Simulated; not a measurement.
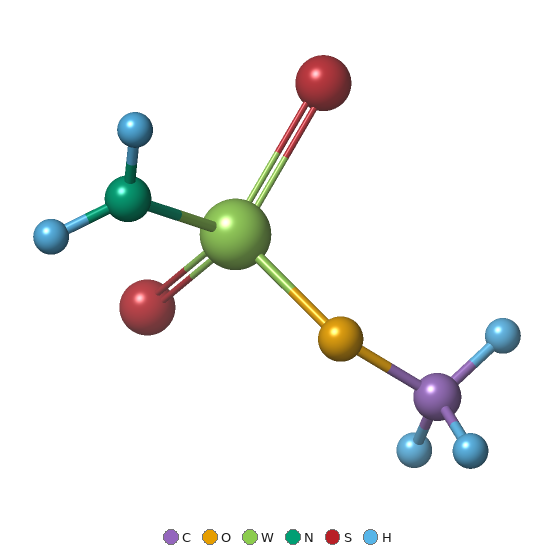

Starting geometry of the run.

Input file:

```yaml
crystal:
  periodic: [false, false, false]
  atoms:
    - {symbol: C, position_ang: [-0.831239, -0.632185, 1.891071]}
    - {symbol: O, position_ang: [-0.353551, -0.610237, 0.569711]}
    - {symbol: W, position_ang: [0.377899, 0.627065, -0.600003]}
    - {symbol: N, position_ang: [0.741775, -0.232186, -2.284764]}
    - {symbol: S, position_ang: [2.197288, 1.367372, 0.226576]}
    - {symbol: S, position_ang: [-1.021493, 2.206768, -0.895597]}
    - {symbol: H, position_ang: [-1.664614, 0.067545, 2.002204]}
    - {symbol: H, position_ang: [-1.174016, -1.643699, 2.117801]}
    - {symbol: H, position_ang: [-0.032570, -0.355118, 2.585199]}
    - {symbol: H, position_ang: [1.647663, -0.596917, -2.538995]}
    - {symbol: H, position_ang: [0.112858, -0.198418, -3.073213]}
basis:
  gaussian: {orbitals: def2-SVP}
hamiltonian: {xc: {name: r2SCAN}, dispersion: rvv10}
md: {timestep: 1 fs, n_steps: 30, ensemble: nvt_nose_hoover, temperature: 300, initial_velocities: maxwell_boltzmann, seed: 16}
```

Command:

```sh
dft run in.yaml --threads 4 --pin off --events-out ev --progress --plain --max-ram 11315MiB
```

Result (its end):

```
mean field -28140.64751558 eV, -1034.1497217815 hartree, gradient 1.5e-5 eV, S^2 0.000000; 0 other end points of the search recorded, 0 dependent functions left out
the calculation of the forces begins
reference -28140.64753664 eV, -1034.1497225556 hartree; 36, 36 occupied and 99, 99 virtual orbitals, 1480 factors
1480 factors; their error is unknown
mean field -28140.64751558 eV, -1034.1497217815 hartree, gradient 1.7e-5 eV, S^2 0.000000; 1 other end points of the search recorded, 0 dependent functions left out
the calculation of the forces begins
reference -28140.64753664 eV, -1034.1497225556 hartree; 36, 36 occupied and 99, 99 virtual orbitals, 1480 factors
md step    30: t =    30.00 fs  T =   120.8 K  F+E_penalty+E_count = -28140.64751558 eV  E_kin = 0.140559 eV  conserved = -28140.51267464 eV  (37 SCF iters)
Total energy: -28140.64753664 eV, -1034.1497225556 hartree
Atom 0 at    -0.805271    -0.523004     1.859176 Å, force    -0.937157    -1.711639    -0.742129 eV/Å
Atom 1 at    -0.347173    -0.694928     0.524061 Å, force     0.116985     0.876084    -0.167634 eV/Å
Atom 2 at     0.369290     0.631163    -0.610900 Å, force     0.688483    -0.727299    -0.659686 eV/Å
Atom 3 at     0.826492    -0.329613    -2.278953 Å, force    -0.960708     0.879066    -0.043531 eV/Å
Atom 4 at     2.233093     1.349674     0.254154 Å, force    -0.724819    -0.200553    -0.121802 eV/Å
Atom 5 at    -1.067674     2.240768    -0.826269 Å, force     0.408233    -0.415128    -0.101516 eV/Å
Atom 6 at    -1.840128    -0.139151     1.875556 Å, force    -0.108566    -0.225206    -0.153941 eV/Å
Atom 7 at    -0.750440    -1.544298     2.313143 Å, force    -0.100124     0.731668     0.142389 eV/Å
Atom 8 at    -0.221161     0.196505     2.369424 Å, force     1.162202     0.842333     0.968730 eV/Å
Atom 9 at     1.653802    -0.932121    -2.331505 Å, force    -0.142914     0.257709    -0.147108 eV/Å
Atom 10 at     0.359512    -0.176286    -3.204549 Å, force     0.598384    -0.307035     1.026227 eV/Å
Dipole moment:    -0.114579    -0.663304    -0.169186 e Å
```

Self-consistency was reached.
